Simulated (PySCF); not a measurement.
**C7H13BSi: density, localisation and related maps**

| atom | x (Å) | y (Å) | z (Å) |
| --- | --- | --- | --- |
| Si | 2.7069 | -0.2076 | -1.2406 |
| C | 2.0969 | -0.9415 | 0.4171 |
| B | 0.5543 | -1.1065 | 0.3694 |
| C | -0.4024 | 0.0858 | 0.7486 |
| C | -1.7629 | -0.2606 | 1.4128 |
| C | -2.5377 | 0.2905 | 0.2046 |
| C | -1.2087 | 0.6338 | -0.4501 |
| C | -0.8606 | 0.6201 | -1.9008 |
| C | -0.8802 | 1.7932 | -1.3283 |
| H | 2.2643 | -1.0261 | -2.3722 |
| H | 4.1744 | -0.1960 | -1.2134 |
| H | 2.2198 | 1.1623 | -1.4135 |
| H | 2.4364 | -0.2573 | 1.1955 |
| H | 2.6262 | -1.8848 | 0.5537 |
| H | 0.0843 | -2.1099 | -0.0201 |
| H | 0.1063 | 0.8994 | 1.2747 |
| H | -1.9479 | 0.2734 | 2.3427 |
| H | -1.9097 | -1.3249 | 1.5837 |
| H | -3.1305 | -0.4500 | -0.3325 |
| H | -3.1734 | 1.1497 | 0.4214 |
| H | -0.7129 | 0.0298 | -2.7719 |
| H | -0.7533 | 2.8466 | -1.3946 |

Geometry: GFN2-xTB.

Theory: PBE0/pcSseg-1, SCF density, gas phase, non-relativistic (PySCF 2.14.0).

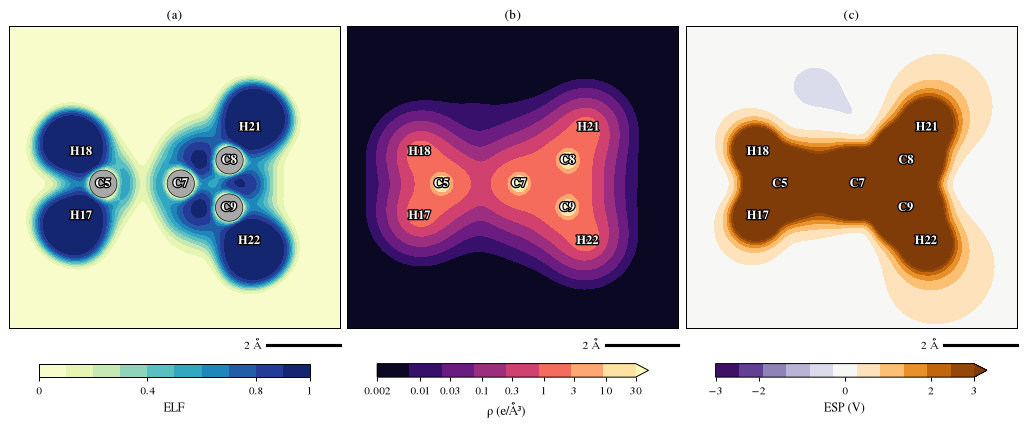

Figure 1. (a) electron localisation function; (b) electron density; (c) molecular electrostatic potential on the plane of atoms C9, C8 and H21. Grey discs cover the atomic cores in the ELF map.

Q: Interpret the plot.

A: The plane passes through C and H nuclei.
C–C (1.31 Å): ρ at the midpoint is about 2.2 e/Å³; the ELF peaks at about 0.85 between the atoms (a multiple bond).
C–H (1.06 Å): the density is about 2.1 e/Å³ at the midpoint; the ELF climbs to about 1 towards the hydrogen, as it does in any bond to H (an ordinary covalent bond to hydrogen).
C–C (1.49 Å): ρ at the midpoint is about 1.6 e/Å³; the ELF peaks at about 0.80 between the atoms (a shared electron pair).
In this plane, outside the dense part of the molecule, the potential is most negative (−0.3 V) near H15, which lies off the plane.

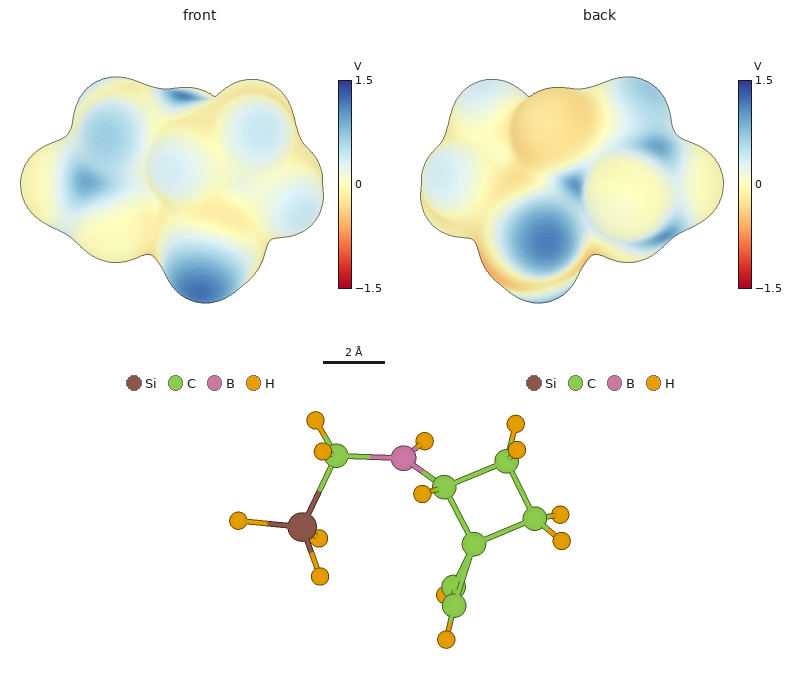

Figure 2. The molecular electrostatic potential painted on the density surface at 0.002 e/bohr³, seen from the front and from behind; red is negative and blue positive. The bare structure is drawn below in the same view.

Q: Where is the surface potential most negative and most positive?

A: The most negative region (about −0.5 V, or −12 kcal/mol for a unit charge) lies over the π face of C8 and C9, the most positive (about +1.2 V, or +28 kcal/mol for a unit charge) over B3, H21 and H22.

Q: How polar is the molecule by this calculation?

A: Its dipole moment is 0.63 D.

Run time: the PBE0/pcSseg-1 NMR shielding run behind this (22 atoms in its input) needed 1.8 min on one thread of Arm Neoverse N1, with a peak memory of 1.1 GiB. The host was shared, so the time is rough.
